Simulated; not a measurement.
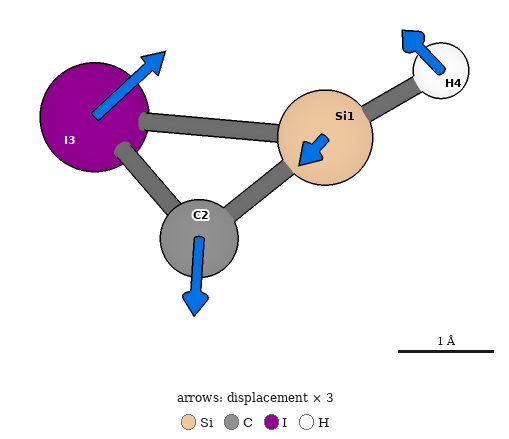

This is a relaxation of CHISi. The starting structure is drawn; blue arrows show the displacements, 3 times their true length. The two geometries are superimposed by the best rigid fit.

Style: ball-and-stick. Shown at a tilt.

The calculation used RKS PBE-D4/def2-SVP. Set-up: force threshold 0.03 eV/Å; at most 250 steps.

Describe the change and its energy.

Answer. The largest move after the best rigid fit is that of I3, 0.35 Å. By element the largest moves are I 0.35 Å, C 0.32 Å, H 0.27 Å, Si 0.15 Å. Among the contacts that change: C2–I3 2.174 → 2.515 Å, Si1–I3 2.746 → 2.540 Å, Si1–H4 1.420 → 1.513 Å, Si1–C2 1.702 → 1.770 Å. Among the angles between lasting bonds that change: I3–Si1–H4 141.2° → 119.0°, Si1–C2–I3 89.4° → 70.3°, C2–Si1–I3 52.3° → 68.7°. After 11 accepted moves (14 points after the start) the energy has fallen by 0.400 eV. Largest force component: 1.6 eV/Å at the start, 0.025 eV/Å at the end. The line search rejected the trial steps at points 9, 11, 13 of the run, counted from 0. The forces were under the threshold at step 7 (counted from 0), but the run went on from there. Cost: 13 s on 2 threads of Arm Neoverse V2, on a shared host.
